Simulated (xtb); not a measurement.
**GFN1-xTB run of C5H11O (SMILES [CH2]C(C)CCO)**

Aim: the energy change on altering one bond length of C5H11O at GFN1-xTB, from 2 runs. 

The calculation is run with xtb 6.7.1.

5 further runs of the same task are left out: 5 set aside as unsound or not needed.

## Step 1: The molecule

C5H11O: 17 atoms, total charge 0, spin state doublet. SMILES: `[CH2]C(C)CCO`. The coordinates come from a GFN2-xTB relaxation. This is one conformer, not always the lowest.

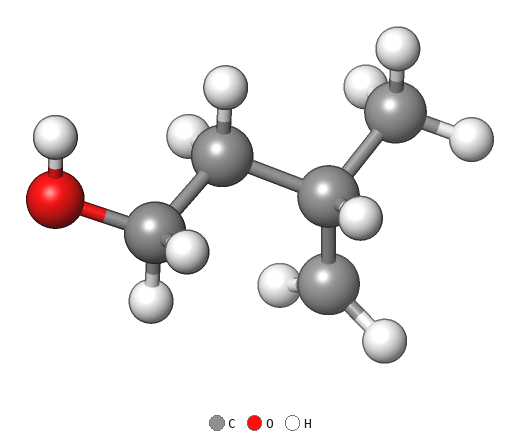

The structure, seen from a chosen angle (carbon grey, oxygen red, hydrogen white).

## Step 2: Energy and forces at GFN1-xTB

The input, .CHRG:

```
0
```

The input, .UHF:

```
1
```

The input, coord:

```
$coord
     -0.294494919262     -3.285402251229      0.625896189737  c
      1.149784963267     -0.906444930199      0.488361922387  c
      3.545447463239     -1.269007784470     -1.145570874009  c
     -0.446693461339      1.244611420201     -0.618941997599  c
     -2.710717639469      1.868239938589      1.064350445173  c
     -4.292493994826      3.732492555055      0.013851692494  o
     -1.557795730835     -3.794721236339     -0.874754223089  h
      0.111456046830     -4.662540164550      2.055209441359  h
      1.776437043454     -0.370650882084      2.390314575039  h
      4.648537293967      0.464645859523     -1.186275574734  h
      3.017949312811     -1.766175830598     -3.067630212628  h
      4.709594345054     -2.775176197580     -0.374581512423  h
      0.725919393514      2.933837603004     -0.835126666256  h
     -1.136178935170      0.702959221100     -2.486463840260  h
     -3.897106597771      0.194736277143      1.295237183080  h
     -2.045307276466      2.456247119527      2.945327137842  h
     -3.304337306998      5.232330385648     -0.289222583374  h
$end
```

Launch:

```sh
$ xtb coord --grad --gfn 1 > run.log
```

Standard output:

```text
* xtb version 6.7.1
[...]
          :  # basis functions                  46          :
[...]
          :  # electrons                        37          :
[...]
          :  Hamiltonian                  GFN1-xTB          :
[...]
          :  net charge                          0          :
          :  unpaired electrons                  1          :
[...]
   *** convergence criteria satisfied after 9 iterations ***
[...]
         ::                     SUMMARY                     ::
         :::::::::::::::::::::::::::::::::::::::::::::::::::::
         :: total energy             -21.127658924948 Eh    ::
         :: gradient norm              0.012568068336 Eh/a0 ::
         :: HOMO-LUMO gap              5.963736567981 eV    ::
         ::.................................................::
         :: SCC energy               -21.370159141275 Eh    ::
         :: -> electrostatic           0.044547759486 Eh    ::
         :: repulsion energy           0.248483313299 Eh    ::
         :: dispersion energy         -0.005983096973 Eh    ::
         :: halogen bond corr.         0.000000000000 Eh    ::
         :: add. restraining           0.000000000000 Eh    ::
         :: total charge              -0.000000000000 e     ::
         :::::::::::::::::::::::::::::::::::::::::::::::::::::
[...]
        19        1.0000           -0.3517243              -9.5709 (HOMO)
        20                         -0.1325610              -3.6072 (LUMO)
[...]
     #   Z sym  total        # sym  WBO       # sym  WBO       # sym  WBO
 ---------------------------------------------------------------------------
     1   6 c    3.210 --     2 c    1.089     7 h    0.987     8 h    0.987
     2   6 c    3.995 --     1 c    1.089     4 c    0.983     9 h    0.965
                             3 c    0.949
     3   6 c    3.992 --    11 h    0.988    12 h    0.987    10 h    0.984
                             2 c    0.949
     4   6 c    3.996 --     5 c    0.994     2 c    0.983    13 h    0.978
                            14 h    0.978
     5   6 c    3.922 --     4 c    0.994    15 h    0.974    16 h    0.974
                             6 o    0.962
     6   8 o    1.920 --     5 c    0.962    17 h    0.885
     7   1 h    1.002 --     1 c    0.987
     8   1 h    1.004 --     1 c    0.987
     9   1 h    1.008 --     2 c    0.965
[...]
          | TOTAL ENERGY              -21.127658924948 Eh   |
          | GRADIENT NORM               0.012568068336 Eh/α |
          | HOMO-LUMO GAP               5.963736567981 eV   |
           -------------------------------------------------
[...]
```

Standard error:

```text
normal termination of xtb
```

Wall time 0.037 s (1 thread of Intel Xeon 6975P-C (Granite Rapids), shared host).

## Step 3: The distorted shape at the same level

The input, coord:

```
$coord angs
     0.0952760    -2.0345210     0.4979830  C
     0.8595560    -0.7756310     0.4252030  C
     2.1272860    -0.9674910    -0.4394370  C
     0.0147360     0.3626590    -0.1607570  C
    -1.1833340     0.6926690     0.7300030  C
    -2.2714900     1.9751500     0.0073300  O
    -0.5732340    -2.3040410    -0.2961270  H
     0.3100960    -2.7632710     1.2543430  H
     1.1911660    -0.4921010     1.4316730  H
     2.7110160    -0.0500810    -0.4609770  H
     1.8481460    -1.2305810    -1.4565470  H
     2.7433260    -1.7645210    -0.0314470  H
     0.6352560     1.2565590    -0.2751570  H
    -0.3501240     0.0760290    -1.1490070  H
    -1.8111440    -0.1929110     0.8521830  H
    -0.8312140     1.0038290     1.7253730  H
    -1.7485800     2.7688300    -0.1530500  H
$end
```

Launch:

```sh
$ xtb --grad --gfn 1 --uhf 1 --json -- coord > coord.out 2> xtb.err
```

Standard output:

```text
* xtb version 6.7.1
[...]
          :  # basis functions                  46          :
[...]
          :  # electrons                        37          :
[...]
          :  Hamiltonian                  GFN1-xTB          :
[...]
          :  net charge                          0          :
          :  unpaired electrons                  1          :
[...]
   *** convergence criteria satisfied after 9 iterations ***
[...]
         ::                     SUMMARY                     ::
         :::::::::::::::::::::::::::::::::::::::::::::::::::::
         :: total energy             -21.065929474746 Eh    ::
         :: gradient norm              0.125056980927 Eh/a0 ::
         :: HOMO-LUMO gap              2.612115494056 eV    ::
         ::.................................................::
         :: SCC energy               -21.300465900086 Eh    ::
         :: -> electrostatic           0.057549331420 Eh    ::
         :: repulsion energy           0.240506892796 Eh    ::
         :: dispersion energy         -0.005970467455 Eh    ::
         :: halogen bond corr.         0.000000000000 Eh    ::
         :: add. restraining           0.000000000000 Eh    ::
         :: total charge              -0.000000000000 e     ::
         :::::::::::::::::::::::::::::::::::::::::::::::::::::
[...]
        19        1.0000           -0.3606789              -9.8146 (HOMO)
        20                         -0.2646854              -7.2025 (LUMO)
[...]
     #   Z sym  total        # sym  WBO       # sym  WBO       # sym  WBO
 ---------------------------------------------------------------------------
     1   6 C    3.205 --     2 C    1.088     7 H    0.987     8 H    0.986
     2   6 C    3.994 --     1 C    1.088     4 C    0.966     9 H    0.965
                             3 C    0.948
     3   6 C    3.989 --    11 H    0.988    12 H    0.986    10 H    0.984
                             2 C    0.948
     4   6 C    3.994 --     5 C    1.027    13 H    0.978    14 H    0.976
                             2 C    0.966
     5   6 C    3.900 --     4 C    1.027    16 H    0.987    15 H    0.984
                             6 O    0.868
     6   8 O    1.838 --    17 H    0.904     5 C    0.868
     7   1 H    1.001 --     1 C    0.987
     8   1 H    1.003 --     1 C    0.986
     9   1 H    1.008 --     2 C    0.965
[...]
          | TOTAL ENERGY              -21.065929474746 Eh   |
          | GRADIENT NORM               0.125056980927 Eh/α |
          | HOMO-LUMO GAP               2.612115494056 eV   |
           -------------------------------------------------
[...]
```

Standard error:

```text
normal termination of xtb
```

Wall time 0.033 s (1 thread of Intel Xeon 6975P-C (Granite Rapids), shared host).

## Step 4: Summary of results

At GFN1-xTB:

| quantity | value |
| --- | --- |
| first shape: total energy | -21.12766 Eh |
| first shape: dipole moment | 2.86 D |
| first shape: HOMO energy (partly filled) | -9.57 eV |
| first shape: LUMO energy | -3.61 eV |
| first shape: dispersion energy | -15.71 kJ/mol |
| first shape: largest force on an atom | 0.274 eV/Å |
| distorted shape: total energy | -21.06593 Eh |
| distorted shape: dipole moment | 3.94 D |
| distorted shape: HOMO energy (partly filled) | -9.81 eV |
| distorted shape: LUMO energy | -7.20 eV |
| distorted shape: dispersion energy | -15.68 kJ/mol |
| distorted shape: largest force on an atom | 5.345 eV/Å |
| energy change with the C5–O6 bond stretched from 1.408 to 1.831 Å | 1.680 eV |

In words: With the C5–O6 bond stretched from 1.408 to 1.831 Å the energy rises by 1.68 eV (39 kcal/mol). The first shape isn't relaxed at this level, so the change isn't measured from a minimum. The largest force (first shape) is 0.27 eV/Å: the shape isn't a stationary point for this species at this level. Mulliken charges (distorted shape) run from -0.61 on O6 to +0.32 on H17.
